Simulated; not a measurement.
**Geometry relaxation, with input and output: SiHCl (charge −1)**

SiHCl, charge −1, multiplicity 2, computed with r2SCAN/def2-SVP, UKS.

The geometry comes from this level: PBE0-D4/def2-TZVP. Figures and captions count atoms from 1; the log counts them from 0 in places.

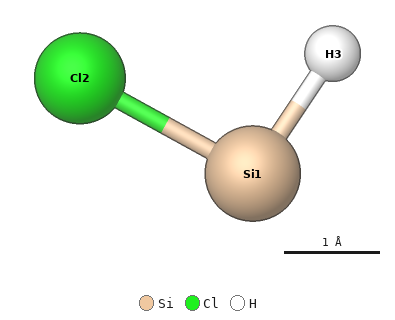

**Figure 1.** The input geometry (ball-and-stick view, seen on its broad side; atoms are numbered from 1 in the order of the input). Bond lengths as drawn: Cl–Si 2.08 Å and H–Si 1.53 Å.

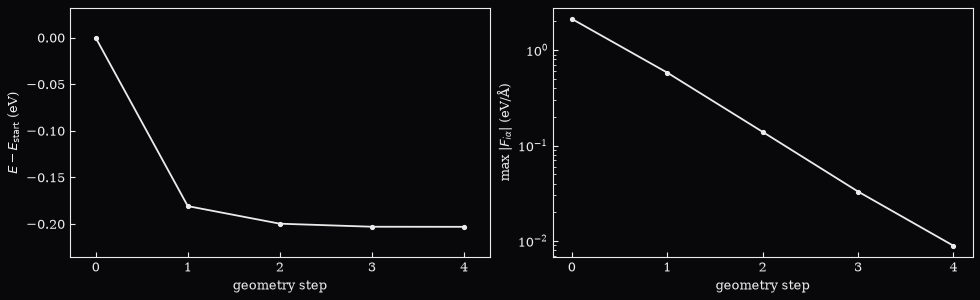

**Figure 2.** Progress of the relaxation, step by step (the first geometry is step 0 here and step 1 in the log).

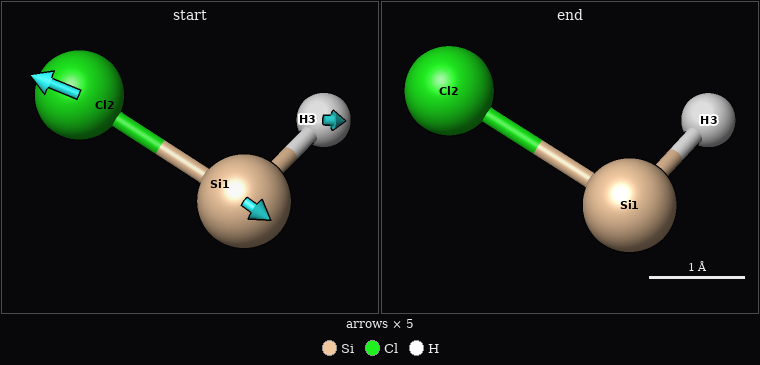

**Figure 3.** Before (left) and after (right) the relaxation, at one scale (ball-and-stick view, seen at a tilt). The teal arrows give the displacements, magnified 5 times. The largest move after the best rigid fit is that of Cl2, 0.12 Å. Largest moves by element: Cl 0.12 Å, Si 0.07 Å, H 0.05 Å. Distances before and after: Si1–Cl2 2.077 → 2.263 Å, Si1–H3 1.529 → 1.563 Å. Over 4 geometry steps the energy falls by 0.203 eV. Largest force component: 2.1 eV/Å at the start, 0.0089 eV/Å at the end. (Atoms are counted from 1 in the order of the input.)

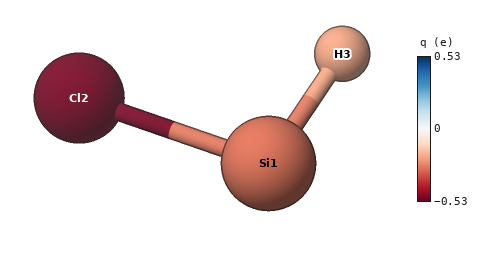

**Figure 4.** Mulliken charges, as the colour of each atom (ball-and-stick view, seen at a tilt; atoms are numbered from 1 in the order of the input). By element: Si −0.28, Cl −0.51 and H −0.21 e.

The input that produced these results follows, with the program's output.

### Input file
```yaml
crystal:
  periodic: [false, false, false]
  atoms:
    - {symbol: Si, position_ang: [-0.548300, 0.570970, -0.233910]}
    - {symbol: Cl, position_ang: [1.275420, 0.352820, 0.736230]}
    - {symbol: H, position_ang: [-0.727130, -0.923790, -0.502320]}
basis:
  gaussian: {orbitals: def2-SVP}
total_charge: -1
magnetization: {spin_polarized: true, initial_magnetization: 1}
hamiltonian: {xc: r2scan}
relax: {}
```

Launched with:
```bash
dft run molecule.yaml --threads 1 --pin off --max-ram 3480MiB --events-out events.jsonl --progress --plain --runs-dir runs
```

### Log
```
The last accepted step is kept in runs//last_step.txt (removed where the run ends without a failure and the disk answers)
Functional definition: r2SCAN
  name "r2SCAN"
  parameter k0 = 0.174
  parameter k1 = 0.065
  parameter a1 = 4.9479
  exchange = r2scan_x(k0 = k0, k1 = k1, a1 = a1)
  correlation = r2scan_c
449 factors; their error is unknown
mean field evaluation 1: about -20405.5995 eV, gradient 2.1e1 eV
mean field evaluation 2: about -20404.4580 eV, gradient 2.6e1 eV
mean field evaluation 4: about -20408.8996 eV, gradient 6.1e-1 eV
mean field evaluation 8: about -20408.8604 eV, gradient 2.7e-2 eV
mean field evaluation 16: about -20408.8604 eV, gradient 6.6e-5 eV
mean field -20408.86043114 eV, -750.0117872218 hartree, gradient 6.6e-5 eV, S^2 0.759021; 0 other end points of the search recorded, 0 dependent functions left out
the calculation of the forces begins
reference -20408.86043834 eV, -750.0117874866 hartree; 17, 16 occupied and 24, 25 virtual orbitals, 449 factors
relax step   1: F+E_penalty+E_count = -20408.86043114 eV  Δ(F+E_penalty+E_count) = +0.000e0 eV  max|allowed force component| = 2.129e0 eV/Å  Δτ_max = 0.0000 Å  (30 SCF iters, accepted)
these checks for a lower state are left out or cut short: starts, cluster_reference, orbital_swaps, neighbouring_geometries, increment
449 factors; their error is unknown
mean field -20409.04116602 eV, -750.0184291063 hartree, gradient 2.1e-5 eV, S^2 0.759133; 0 other end points of the search recorded, 0 dependent functions left out
the calculation of the forces begins
reference -20409.04117310 eV, -750.0184293666 hartree; 17, 16 occupied and 24, 25 virtual orbitals, 449 factors
relax step   2: F+E_penalty+E_count = -20409.04116602 eV  Δ(F+E_penalty+E_count) = -1.807e-1 eV  max|allowed force component| = 5.819e-1 eV/Å  Δτ_max = 0.1015 Å  (32 SCF iters, accepted)
these checks for a lower state are left out or cut short: starts, cluster_reference, orbital_swaps, neighbouring_geometries, increment
449 factors; their error is unknown
mean field evaluation 32: about -20409.0600 eV, gradient 1.0e-5 eV
mean field -20409.06004086 eV, -750.0191227439 hartree, gradient 1.0e-5 eV, S^2 0.758912; 0 other end points of the search recorded, 0 dependent functions left out
the calculation of the forces begins
reference -20409.06004789 eV, -750.0191230020 hartree; 17, 16 occupied and 24, 25 virtual orbitals, 449 factors
relax step   3: F+E_penalty+E_count = -20409.06004086 eV  Δ(F+E_penalty+E_count) = -1.887e-2 eV  max|allowed force component| = 1.393e-1 eV/Å  Δτ_max = 0.0531 Å  (33 SCF iters, accepted)
these checks for a lower state are left out or cut short: starts, cluster_reference, orbital_swaps, neighbouring_geometries, increment
449 factors; their error is unknown
mean field -20409.06331940 eV, -750.0192432280 hartree, gradient 9.0e-6 eV, S^2 0.758976; 0 other end points of the search recorded, 0 dependent functions left out
the calculation of the forces begins
reference -20409.06332642 eV, -750.0192434859 hartree; 17, 16 occupied and 24, 25 virtual orbitals, 449 factors
relax step   4: F+E_penalty+E_count = -20409.06331940 eV  Δ(F+E_penalty+E_count) = -3.279e-3 eV  max|allowed force component| = 3.299e-2 eV/Å  Δτ_max = 0.0229 Å  (33 SCF iters, accepted)
these checks for a lower state are left out or cut short: starts, cluster_reference, orbital_swaps, neighbouring_geometries, increment
449 factors; their error is unknown
mean field -20409.06341463 eV, -750.0192467276 hartree, gradient 7.1e-6 eV, S^2 0.758976; 0 other end points of the search recorded, 0 dependent functions left out
the calculation of the forces begins
reference -20409.06342164 eV, -750.0192469853 hartree; 17, 16 occupied and 24, 25 virtual orbitals, 449 factors
relax step   5: F+E_penalty+E_count = -20409.06341463 eV  Δ(F+E_penalty+E_count) = -9.523e-5 eV  max|allowed force component| = 8.916e-3 eV/Å  Δτ_max = 0.0024 Å  (28 SCF iters, accepted)
449 factors; their error is unknown
mean field evaluation 64: about -20409.0634 eV, gradient 2.2e-4 eV
mean field -20409.06341463 eV, -750.0192467276 hartree, gradient 7.2e-6 eV, S^2 0.758976; 1 other end points of the search recorded, 0 dependent functions left out
the calculation of the forces begins
reference -20409.06342164 eV, -750.0192469853 hartree; 17, 16 occupied and 24, 25 virtual orbitals, 449 factors
Total energy: -20409.06342164 eV, -750.0192469853 hartree
Atom 0 at    -0.612213     0.582909    -0.267418 Å, force    -0.004383    -0.008055    -0.003312 eV/Å
Atom 1 at     1.375793     0.368564     0.792796 Å, force     0.002775    -0.000861     0.001416 eV/Å
Atom 2 at    -0.763591    -0.951473    -0.525378 Å, force     0.001607     0.008916     0.001896 eV/Å
Dipole moment:     0.410906    -0.074349     0.215704 e Å
```

### Trajectory as extended XYZ (Å, eV, eV/Å), 5 frames, from step=1 to step=5
```
3
Properties=species:S:1:pos:R:3:forces:R:3 step=1 energy=-20408.86043
Si   -0.5483    0.5710   -0.2339   -2.0043   0.6755  -1.0164
Cl    1.2754    0.3528    0.7362    2.1291  -0.1992   1.1389
H    -0.7271   -0.9238   -0.5023   -0.1247  -0.4763  -0.1225
3
Properties=species:S:1:pos:R:3:forces:R:3 step=2 energy=-20409.04117
Si   -0.5766    0.5649   -0.2501   -0.5819   0.2972  -0.2836
Cl    1.3585    0.3846    0.7852    0.4841  -0.1385   0.2483
H    -0.7818   -0.9495   -0.5351    0.0979  -0.1587   0.0353
3
Properties=species:S:1:pos:R:3:forces:R:3 step=3 energy=-20409.06004
Si   -0.6167    0.5944   -0.2686   -0.0408  -0.1393  -0.0382
Cl    1.3594    0.3545    0.7822    0.1221   0.0540   0.0728
H    -0.7427   -0.9488   -0.5137   -0.0812   0.0853  -0.0346
3
Properties=species:S:1:pos:R:3:forces:R:3 step=4 energy=-20409.06332
Si   -0.6113    0.5842   -0.2668   -0.0251  -0.0330  -0.0175
Cl    1.3738    0.3679    0.7917    0.0265   0.0006   0.0145
H    -0.7625   -0.9521   -0.5249   -0.0013   0.0324   0.0030
3
Properties=species:S:1:pos:R:3:forces:R:3 step=5 energy=-20409.06342
Si   -0.6122    0.5829   -0.2674   -0.0044  -0.0081  -0.0033
Cl    1.3758    0.3686    0.7928    0.0028  -0.0009   0.0014
H    -0.7636   -0.9515   -0.5254    0.0016   0.0089   0.0019
```

### Results in brief

```json
{"quantity": "outcome", "value": "converged"}
{"quantity": "total energy", "value": "−750.019247 hartree"}
{"quantity": "basis functions", "value": "41"}
{"quantity": "largest force", "value": "0.010 eV/Å"}
{"quantity": "⟨S²⟩", "value": "0.759"}
{"quantity": "SCF solution under orbital rotations", "value": "stable"}
{"quantity": "hardware", "value": "1 thread of Intel Xeon (Sapphire Rapids), 32 GiB of memory available, shared host"}
{"quantity": "wall time", "value": "8.4 s"}
{"quantity": "peak memory", "value": "0.15 GiB"}
```
